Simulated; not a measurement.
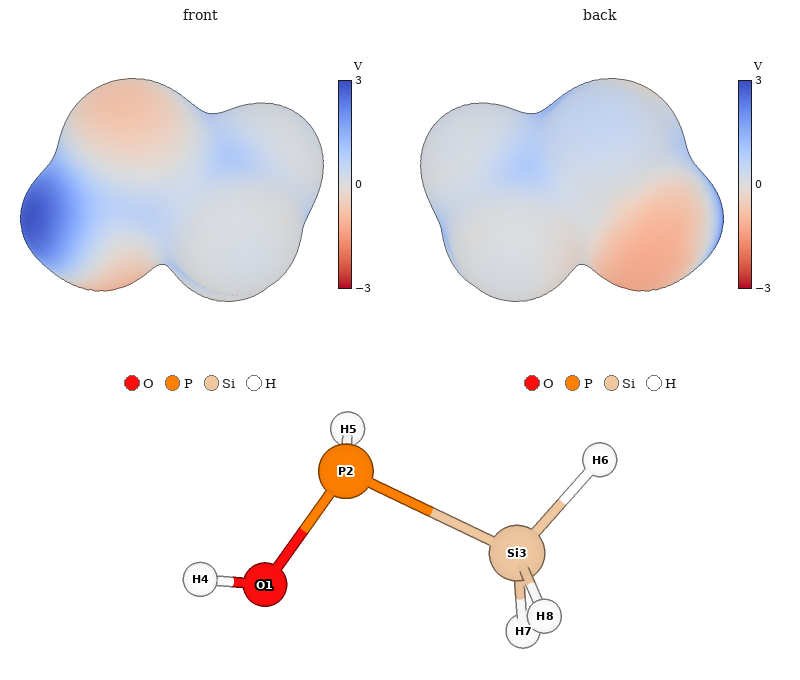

Figure. H$_{5}$OPSi (SMILES OP[SiH3]). The molecular electrostatic potential painted on the density surface at 0.002 e/bohr³, seen from the front and from behind; red is negative and blue positive. The bare structure is drawn below in the same view.

Geometry: PBE0-D4/def2-TZVP.

All numbers below come from an electronic-structure code, RKS PBE0-D4/def2-TZVPP.

Input

```
crystal:
  periodic: [false, false, false]
  atoms:
    - {symbol: O, position_ang: [-1.125599, 0.275021, -1.485269]}
    - {symbol: P, position_ang: [-0.452817, 1.099005, -0.203017]}
    - {symbol: Si, position_ang: [0.556089, -0.632694, 0.841879]}
    - {symbol: H, position_ang: [-1.980824, 0.659263, -1.692425]}
    - {symbol: H, position_ang: [0.764430, 1.528986, -0.810590]}
    - {symbol: H, position_ang: [1.503427, -0.038575, 1.824349]}
    - {symbol: H, position_ang: [1.294056, -1.517585, -0.097310]}
    - {symbol: H, position_ang: [-0.466761, -1.430621, 1.566484]}
basis:
  gaussian: {orbitals: def2-TZVPP}
hamiltonian: {xc: pbe0, dispersion: d4}
output: {orbitals: {seedname: orbitals}}
```

Command:

```sh
dft run in.yaml --threads 2 --pin off --events-out ev --progress --plain --max-ram 4352MiB
```

Where is the surface potential most negative and most positive?

The most negative region (about −1.2 V) lies over O1, the most positive (about +2.7 V) over H4. O1 is a likely acceptor of a hydrogen bond.

The PBE0-D4/def2-TZVPP single point behind this (8 atoms in its input) took 2 s (wall time) on 2 threads of Intel Xeon at 2.6 GHz. The host was shared, and the program was a development build.
